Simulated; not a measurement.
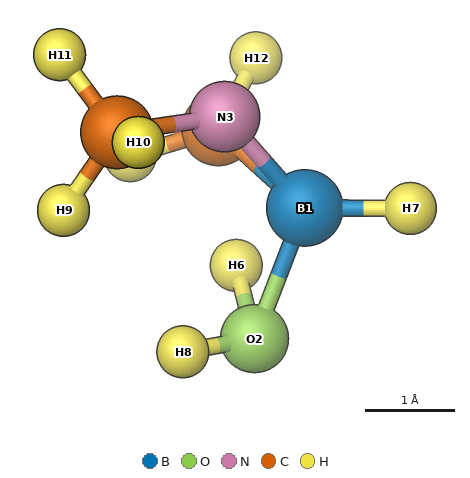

Fig. 1: The input geometry of the first run (ball-and-stick view, seen at a tilt; atoms are numbered from 1 in the order of the input).

# What a change does: single-point calculation on C$_{2}$H$_{8}$BNO

System: C$_{2}$H$_{8}$BNO.
Method of the first run: RKS CAM-B3LYP-D4/def2-TZVPP.

The geometry comes from this level: PBE0-D4/def2-TZVP. Text and figures count atoms from 1; the logs count them from 0 in places.

**Input file, the first run**
```yaml
crystal:
  periodic: [false, false, false]
  atoms:
    - {symbol: B, position_ang: [0.379063, 0.403346, -1.087213]}
    - {symbol: O, position_ang: [0.397123, -1.153646, -1.447556]}
    - {symbol: N, position_ang: [0.221953, 0.802741, 0.290897]}
    - {symbol: C, position_ang: [0.585984, 0.055406, 1.459411]}
    - {symbol: C, position_ang: [-1.084746, 0.521734, -0.321542]}
    - {symbol: H, position_ang: [-0.656864, -0.649788, -1.239587]}
    - {symbol: H, position_ang: [0.779274, 1.053992, -2.000326]}
    - {symbol: H, position_ang: [0.657712, -1.677029, -0.679316]}
    - {symbol: H, position_ang: [0.383645, -1.032386, 1.390893]}
    - {symbol: H, position_ang: [1.653846, 0.180231, 1.655770]}
    - {symbol: H, position_ang: [0.038550, 0.419140, 2.332976]}
    - {symbol: H, position_ang: [-1.727702, 1.375470, -0.516337]}
    - {symbol: H, position_ang: [-1.627639, -0.299211, 0.161928]}
basis:
  gaussian: {orbitals: def2-TZVPP}
hamiltonian: {xc: {name: CAM-B3LYP}, dispersion: d4}
```

Command:
```bash
dft run in.yaml --threads 8 --pin off --events-out ev --progress --plain --max-ram 19148MiB
```

Hardware: 8 threads of Intel Xeon, 31 GiB of memory available, shared host.

**Output (the first run)**
```
Functional definition: CAM-B3LYP
  parameter alpha = 0.19
  parameter beta = 0.46
  parameter omega = 0.33/bohr
  parameter ac = 0.81
  exchange = (1 - alpha - beta)*b88_x + beta*b88_x_sr(omega) + alpha*exact_x + beta*exact_x_lr(omega)
  correlation = (1 - ac)*vwn5_c + ac*lyp_c
1307 factors; their error is unknown
366 factors; integrals over basis functions are off by at most 9.8e-6 eV
mean field evaluation 1: about -6406.9891 eV, gradient 6.5e1 eV
mean field evaluation 2: about -6405.1657 eV, gradient 7.3e1 eV
mean field evaluation 4: about -6415.4606 eV, gradient 3.2e0 eV
mean field evaluation 8: about -6415.4772 eV, gradient 8.0e-2 eV
mean field evaluation 16: about -6415.4654 eV, gradient 9.7e-5 eV
mean field -6415.46543445 eV, -235.7640061574 hartree, gradient 3.4e-5 eV, S^2 0.000000; 0 other end points of the search recorded, 0 dependent functions left out
reference -6415.46556944 eV, -235.7640111183 hartree; 20, 20 occupied and 247, 247 virtual orbitals, 1307 factors
Total energy: -6415.65617018 eV, -235.7710155660 hartree
```

The input of the second run differs as follows (lines with − go, lines with + come):
```diff
-    - {symbol: B, position_ang: [0.379063, 0.403346, -1.087213]}
-    - {symbol: O, position_ang: [0.397123, -1.153646, -1.447556]}
-    - {symbol: N, position_ang: [0.221953, 0.802741, 0.290897]}
-    - {symbol: C, position_ang: [0.585984, 0.055406, 1.459411]}
-    - {symbol: C, position_ang: [-1.084746, 0.521734, -0.321542]}
-    - {symbol: H, position_ang: [-0.656864, -0.649788, -1.239587]}
-    - {symbol: H, position_ang: [0.779274, 1.053992, -2.000326]}
-    - {symbol: H, position_ang: [0.657712, -1.677029, -0.679316]}
-    - {symbol: H, position_ang: [0.383645, -1.032386, 1.390893]}
-    - {symbol: H, position_ang: [1.653846, 0.180231, 1.655770]}
-    - {symbol: H, position_ang: [0.038550, 0.419140, 2.332976]}
-    - {symbol: H, position_ang: [-1.727702, 1.375470, -0.516337]}
-    - {symbol: H, position_ang: [-1.627639, -0.299211, 0.161928]}
+    - {symbol: B, position_ang: [0.675961, -0.196319, -1.257343]}
+    - {symbol: O, position_ang: [1.940721, -0.719274, -1.271366]}
+    - {symbol: N, position_ang: [-0.087142, 0.043187, -0.099861]}
+    - {symbol: C, position_ang: [0.340186, -0.222687, 1.247991]}
+    - {symbol: C, position_ang: [-1.416076, 0.596997, -0.175089]}
+    - {symbol: H, position_ang: [-1.682464, 0.776773, -1.215835]}
+    - {symbol: H, position_ang: [0.197825, 0.072444, -2.322092]}
+    - {symbol: H, position_ang: [2.301027, -0.926401, -0.406637]}
+    - {symbol: H, position_ang: [-0.325075, -0.941573, 1.742134]}
+    - {symbol: H, position_ang: [1.349101, -0.638280, 1.277243]}
+    - {symbol: H, position_ang: [0.345593, 0.693362, 1.851583]}
+    - {symbol: H, position_ang: [-1.482416, 1.547510, 0.369386]}
+    - {symbol: H, position_ang: [-2.157042, -0.085739, 0.259886]}
```

Predict how the results change.

With the same method and basis, the second run lies 96.1 kcal/mol lower.

**Output (the second run)**
```
Functional definition: CAM-B3LYP
  parameter alpha = 0.19
  parameter beta = 0.46
  parameter omega = 0.33/bohr
  parameter ac = 0.81
  exchange = (1 - alpha - beta)*b88_x + beta*b88_x_sr(omega) + alpha*exact_x + beta*exact_x_lr(omega)
  correlation = (1 - ac)*vwn5_c + ac*lyp_c
1307 factors; their error is unknown
366 factors; integrals over basis functions are off by at most 1.2e-5 eV
mean field evaluation 1: about -6411.0769 eV, gradient 6.7e1 eV
mean field evaluation 2: about -6409.4554 eV, gradient 7.5e1 eV
mean field evaluation 4: about -6419.6323 eV, gradient 2.3e0 eV
mean field evaluation 8: about -6419.6483 eV, gradient 5.9e-2 eV
mean field evaluation 16: about -6419.6400 eV, gradient 6.1e-5 eV
mean field -6419.64004898 eV, -235.9174204116 hartree, gradient 6.1e-5 eV, S^2 0.000000; 0 other end points of the search recorded, 0 dependent functions left out
reference -6419.64019013 eV, -235.9174255988 hartree; 20, 20 occupied and 247, 247 virtual orbitals, 1307 factors
Total energy: -6419.82553918 eV, -235.9242370507 hartree
```

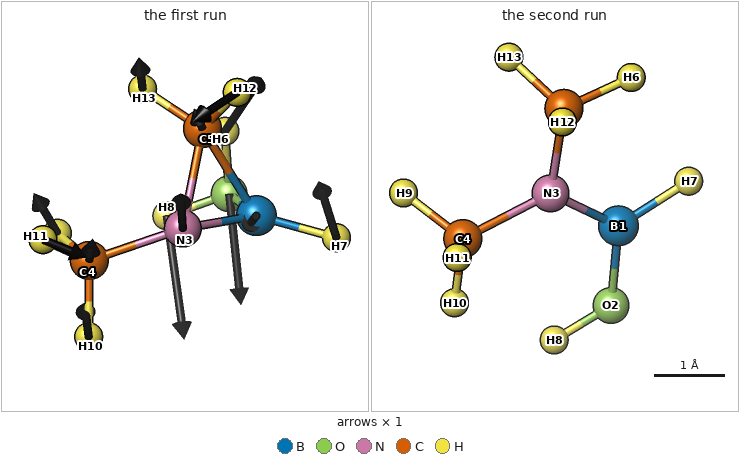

Fig. 2: The two input geometries at one scale (ball-and-stick view, seen at a tilt). The black arrows on the first give the shifts of the atoms after the best rigid fit, at true length. The atom that moves furthest after the best rigid fit is H8 (1.83 Å). Largest moves by element: H 1.83 Å, O 1.61 Å, N 0.91 Å, B 0.72 Å, C 0.39 Å. Among the contacts that change: O2–H6 1.187 → 3.920 Å, B1–C5 1.656 → 2.485 Å, C5–H6 1.549 → 1.089 Å, B1–O2 1.598 → 1.369 Å.

**The two runs side by side**

| quantity | the first run | the second run |
| --- | --- | --- |
| outcome | converged | converged |
| total energy (hartree) | −235.771016 | −235.924237 |
| basis functions | 267 | 267 |
| wall time (shared host) | 1.1 s | 1.1 s |
